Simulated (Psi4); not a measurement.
## SiSbH4Cl: single-point calculation

The run: single-point calculation of SiSbH4Cl, SMILES [SiH3][SbH][Cl]. Method and program: r2SCAN/def2-TZVPP, RKS, dispersion D4, core potentials def2 (Psi4 1.11).

The geometry comes from this level: own PBE0/def2-TZVP.

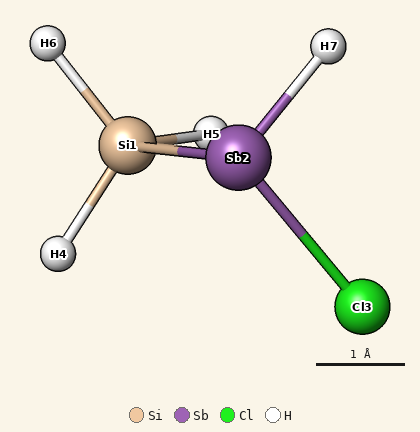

**Figure 1.** The structure (ball-and-stick view, seen at an oblique angle; atoms are numbered from 1 in the order of the input). Sticks mark near contacts.

### Input file (calc.py)
```python
import psi4

psi4.set_memory(3300000000)
psi4.set_num_threads(2)
psi4.set_output_file('output.dat', False)

molecule = psi4.geometry("""
0 1
Si
Sb 1 2.584192
Cl 2 2.367217 1 92.09954
H 1 1.484971 2 107.92448 3 69.84867
H 1 1.483573 4 110.17455 2 120.56646
H 1 1.488471 5 110.03491 4 -120.45653
H 2 1.713925 3 94.40026 1 -90.34325
symmetry c1
""")

psi4.set_options(dict(basis='def2-TZVPP', scf_type='df', dft_radial_points=99, dft_spherical_points=590))

result, w = psi4.energy('r2scan-d4', return_wfn=True)
print(f'total energy {result:.8f} hartree = {result * 27.211386:.5f} eV')
```

Hardware: 2 threads of Intel Xeon @ 2.50GHz (Skylake/Cascade Lake), 160 GiB of memory available, shared host.

Command:
```bash
python calc.py
```

### What the program printed
```
Psi4 1.11 release

   => Loading Basis Set <=

    Name: DEF2-TZVPP
    Role: ORBITAL
    Keyword: BASIS

    !!!  WARNING: ECP capability is in beta. Please check occupations closely.  !!!

   => R2SCAN-D4(BJ,EEQ)ATM: Empirical Dispersion <=

        a1 =       0.515592
        a2 =       5.773429
       alp =      16.000000
        s6 =       1.000000
        s8 =       0.601875
        s9 =       1.000000
        ga =       3.000000
        gc =       2.000000
        wf =       6.000000

         ---------------------------------------------------------
                                   SCF
                              RKS Reference
                        2 Threads,   3147 MiB Core
         ---------------------------------------------------------

  ==> Geometry <==

    Molecular point group: c1
    Full point group: C1

    Geometry (in Angstrom), charge = 0, multiplicity = 1:

       Center              X                  Y                   Z               Mass
    ------------   -----------------  -----------------  -----------------  -----------------
         SI          -0.008916828381     0.439472060814    -2.166136326364    27.976926534650
         SB          -0.008916828381     0.439472060814     0.418055673636   120.903812000000
         CL          -0.008916828381    -1.926155797868     0.504780291355    34.968852682000
         H           -1.335322831954    -0.047271481387    -2.623155700847     1.007825032230
         H            1.065781320529    -0.443377587667    -2.682459125817     1.007825032230
         H            0.196242809283     1.830967032122    -2.653165263634     1.007825032230
         H            1.699925547474     0.571257258113     0.423468794753     1.007825032230

  Running in c1 symmetry.

  Rotational constants: A =      0.12439  B =      0.07612  C =      0.04884 [cm^-1]
  Rotational constants: A =   3729.14978  B =   2282.08179  C =   1464.07903 [MHz]
  Nuclear repulsion =  234.549663846720762

  Charge       = 0
  Multiplicity = 1
  Electrons    = 58
  Nalpha       = 29
  Nbeta        = 29

  ==> Algorithm <==

  SCF Algorithm Type is DF.
  DIIS enabled.
  MOM disabled.
  Fractional occupation disabled.
  Guess Type is SAD.
  Energy threshold   = 1.00e-06
  Density threshold  = 1.00e-06
  Integral threshold = 1.00e-12

  ==> Primary Basis <==

  Basis Set: DEF2-TZVPP
    Blend: DEF2-TZVPP
    Number of shells: 68
    Number of basis functions: 190
    Number of Cartesian functions: 215
    Spherical Harmonics?: true
    Max angular momentum: 3

  Core potential: DEF2-TZVPP
    Number of shells: 4
    Number of ECP primitives: 18
    Number of ECP core electrons: 28
    Max angular momentum: 3

  ==> DFT Potential <==

   => LibXC <=

    Version 7.1.2

   => Composite Functional: R2SCAN-D4BJEEQATM <=

    r2SCAN Meta-GGA XC Functional  (0.1021/acs.jpclett.0c02405)

    Deriv               =              1
    GGA                 =           TRUE
    Meta                =           TRUE

    Exchange Hybrid     =          FALSE
    MP2 Hybrid          =          FALSE

   => Exchange Functionals <=

    1.0000   XC_MGGA_X_R2SCAN

   => Correlation Functionals <=

    1.0000   XC_MGGA_C_R2SCAN

   => LibXC Density Thresholds  <==

    XC_MGGA_C_R2SCAN:  1.00E-15
    XC_MGGA_X_R2SCAN:  1.00E-11

   => Molecular Quadrature <=

    Radial Scheme          =       TREUTLER
    Pruning Scheme         =           NONE
    Nuclear Scheme         =       TREUTLER

    Blocking Scheme        =         OCTREE
    BS radius alpha        =              1
    Pruning alpha          =              1
    Radial Points          =             99
    Spherical Points       =            590
    Total Points           =         387433
    Total Blocks           =           2833
    Max Points             =            256
    Max Functions          =            180
    Weights Tolerance      =       1.00E-15

   => Loading Basis Set <=

    Name: (DEF2-TZVPP AUX)
    Role: JKFIT
    Keyword: DF_BASIS_SCF

  ==> Integral Setup <==

  DFHelper Memory: AOs need 0.148 GiB; user supplied 0.148 GiB.
  SCF_SUBTYPE=INCORE selected. In-core MEM_DF algorithm will be used.
  Using in-core AOs.

  ==> MemDFJK: Density-Fitted J/K Matrices <==

    J tasked:                   Yes
    K tasked:                    No
    wK tasked:                   No
    Memory [MiB]:               151
    Algorithm:                 Core
    Schwarz Cutoff:           1E-12
    Mask sparsity (%):       7.0914
    Fitting Condition:        1E-10

   => Auxiliary Basis Set <=

  Basis Set: (DEF2-TZVPP AUX)
    Blend: DEF2-UNIVERSAL-JKFIT
    Number of shells: 146
    Number of basis functions: 546
    Number of Cartesian functions: 699
    Spherical Harmonics?: true
    Max angular momentum: 5

  Cached 50.0% of DFT collocation blocks in 1.773 [GiB].

  Minimum eigenvalue in the overlap matrix is 2.4090677184E-03.
  Reciprocal condition number of the overlap matrix is 4.5581092067E-04.
    Using symmetric orthogonalization.

  ==> Pre-Iterations <==

  SCF Guess: Superposition of Atomic Densities via on-the-fly atomic UHF (no occupation information).

   -------------------------
    Irrep   Nso     Nmo
   -------------------------
     A        190     190
   -------------------------
    Total     190     190
   -------------------------

  ==> Iterations <==

                           Total Energy        Delta E     RMS |[F,P]|

   @DF-RKS iter SAD:  -990.83171884915316   -9.90832e+02   0.00000e+00
   @DF-RKS iter   1:  -991.98736740279674   -1.15565e+00   5.27050e-03 DIIS/ADIIS
   @DF-RKS iter   2:  -991.72880404743751    2.58563e-01   6.66764e-03 DIIS/ADIIS
   @DF-RKS iter   3:  -992.43329725371086   -7.04493e-01   7.24073e-04 DIIS/ADIIS
   @DF-RKS iter   4:  -992.43718967391601   -3.89242e-03   4.12440e-04 DIIS/ADIIS
   @DF-RKS iter   5:  -992.44044851381341   -3.25884e-03   1.10065e-04 DIIS/ADIIS
   @DF-RKS iter   6:  -992.44069292471818   -2.44411e-04   2.39510e-05 DIIS
   @DF-RKS iter   7:  -992.44070044276896   -7.51805e-06   7.67907e-06 DIIS
   @DF-RKS iter   8:  -992.44070124191455   -7.99146e-07   2.73901e-06 DIIS
   @DF-RKS iter   9:  -992.44070140397525   -1.62061e-07   6.36886e-07 DIIS
  Energy and wave function converged.

  ==> Post-Iterations <==

   Electrons on quadrature grid:
      Ntotal   =   57.9999990697 ; deviation = -9.303e-07

    Orbital Energies [Eh]
    ---------------------

    Doubly Occupied:

       1A   -101.171758     2A    -65.830599     3A     -9.348469
       4A     -7.090945     5A     -7.084399     6A     -7.084121
       7A     -5.678371     8A     -5.211714     9A     -3.908350
      10A     -3.902300    11A     -3.898875    12A     -3.553478
      13A     -3.552169    14A     -3.551884    15A     -1.269840
      16A     -1.267074    17A     -1.264265    18A     -1.260823
      19A     -1.258868    20A     -0.765849    21A     -0.560060
      22A     -0.491952    23A     -0.358089    24A     -0.342953
      25A     -0.334031    26A     -0.317296    27A     -0.303552
      28A     -0.272823    29A     -0.239055

    Virtual:

      30A     -0.089764    31A     -0.043227    32A     -0.019125
      33A      0.013630    34A      0.025662    35A      0.041096
      36A      0.108747    37A      0.118875    38A      0.122758
      39A      0.131561    40A      0.144450    41A      0.164792
      42A      0.172582    43A      0.178843    44A      0.186731
      45A      0.229640    46A      0.279920    47A      0.288072
      48A      0.296012    49A      0.318783    50A      0.327630
      51A      0.336203    52A      0.354495    53A      0.356116
      54A      0.383784    55A      0.399577    56A      0.403060
      57A      0.424903    58A      0.445834    59A      0.459507
      60A      0.468937    61A      0.517850    62A      0.540648
      63A      0.551463    64A      0.560049    65A      0.624437
      66A      0.635152    67A      0.659067    68A      0.688521
      69A      0.705987    70A      0.738512    71A      0.754075
      72A      0.801397    73A      0.820758    74A      0.838206
      75A      0.860819    76A      0.878531    77A      0.891820
      78A      0.911004    79A      0.942822    80A      0.964879
      81A      0.979772    82A      0.987497    83A      0.996406
      84A      1.055119    85A      1.072511    86A      1.100924
      87A      1.138603    88A      1.170145    89A      1.185341
      90A      1.207249    91A      1.242865    92A      1.243366
      93A      1.265243    94A      1.277763    95A      1.294640
      96A      1.327297    97A      1.345117    98A      1.383694
      99A      1.407167   100A      1.423102   101A      1.431250
     102A      1.459230   103A      1.472036   104A      1.530948
     105A      1.595697   106A      1.658299   107A      1.669238
     108A      1.768400   109A      1.784301   110A      1.869243
     111A      1.890870   112A      1.915775   113A      1.931014
     114A      2.098009   115A      2.107637   116A      2.114576
     117A      2.118854   118A      2.138054   119A      2.163884
     120A      2.266138   121A      2.287720   122A      2.329772
     123A      2.381447   124A      2.457948   125A      2.489665
     126A      2.527950   127A      2.549435   128A      2.595485
     129A      2.628979   130A      2.697114   131A      2.702359
     132A      2.796647   133A      2.833622   134A      2.842515
     135A      3.205304   136A      3.259273   137A      3.261907
     138A      3.320519   139A      3.362270   140A      3.390606
     141A      3.393322   142A      3.407102   143A      3.474705
     144A      3.501846   145A      3.514857   146A      3.527991
     147A      3.586658   148A      3.634325   149A      3.642734
     150A      3.657307   151A      3.715358   152A      3.757736
     153A      3.819227   154A      3.821237   155A      3.898257
     156A      3.950032   157A      4.000424   158A      4.018377
     159A      4.023509   160A      4.055277   161A      4.079943
     162A      4.193307   163A      4.196407   164A      4.513047
     165A      4.596674   166A      4.599539   167A      4.630776
     168A      4.688327   169A      4.697294   170A      4.721736
     171A      5.261437   172A      5.292674   173A      6.478886
     174A      6.784060   175A      6.797305   176A      8.056546
     177A      8.068239   178A      8.142396   179A      8.143845
     180A      8.196543   181A     10.763953   182A     10.788438
     183A     10.963804   184A     11.965071   185A     24.967260
     186A     39.266390   187A     39.302898   188A     39.390900
     189A     40.347874   190A    112.951238

    Final Occupation by Irrep:
              A
    DOCC [    29 ]
    NA   [    29 ]
    NB   [    29 ]

  @DF-RKS Final Energy:  -992.44070140397525

   => Energetics <=

    Nuclear Repulsion Energy =            234.5496638467207617
    One-Electron Energy =               -1927.2643383516624453
    Two-Electron Energy =                 770.3788028669711139
    DFT Exchange-Correlation Energy =     -70.1032948069915705
    Empirical Dispersion Energy =          -0.0015349590130959
    VV10 Nonlocal Energy =                  0.0000000000000000
    Total Energy =                       -992.4407014039752539

Computation Completed

Properties will be evaluated at   0.000000,   0.000000,   0.000000 [a0]

Properties computed using the SCF density matrix

 Multipole Moments:

 ------------------------------------------------------------------------------------
     Multipole            Electronic (a.u.)      Nuclear  (a.u.)        Total (a.u.)
 ------------------------------------------------------------------------------------

 L = 1.  Multiply by 2.5417464519 to convert [e a0] to [Debye]
 Dipole X            :         -2.1820013            2.1639596           -0.0180417
 Dipole Y            :         28.4326662          -27.5382363            0.8944299
 Dipole Z            :         36.9890945          -37.1608490           -0.1717545
 Magnitude           :                                                    0.9109500

 ------------------------------------------------------------------------------------

	total time  =         47 seconds =       0.78 minutes
```

### Standard output
```
total energy -992.44070140 hartree = -27005.68701 eV
```

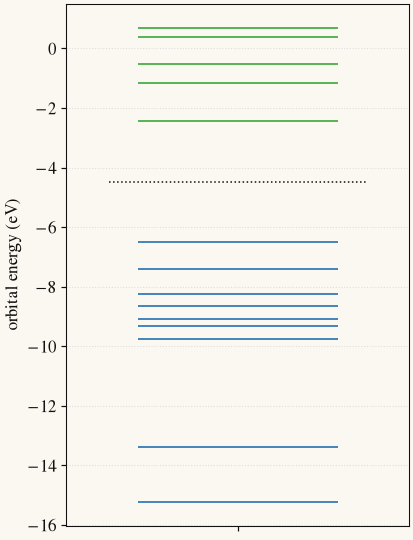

**Figure 2.** Orbital energies near the frontier; the dotted line parts filled from empty levels, and levels within 0.02 eV of each other stand side by side. Highest filled −6.50 eV, lowest empty −2.44 eV, 4.06 eV apart.

### Key numbers

| quantity | value |
| --- | --- |
| outcome | converged |
| total energy | −992.440701 hartree |
| dispersion energy | −0.001535 hartree |
| basis functions | 190 |
| HOMO | −6.51 eV |
| LUMO | −2.44 eV |
| dipole moment | 2.32 D |
| wall time | 50 s (CPU time 2.7 min) |
| peak memory | 2.2 GiB |
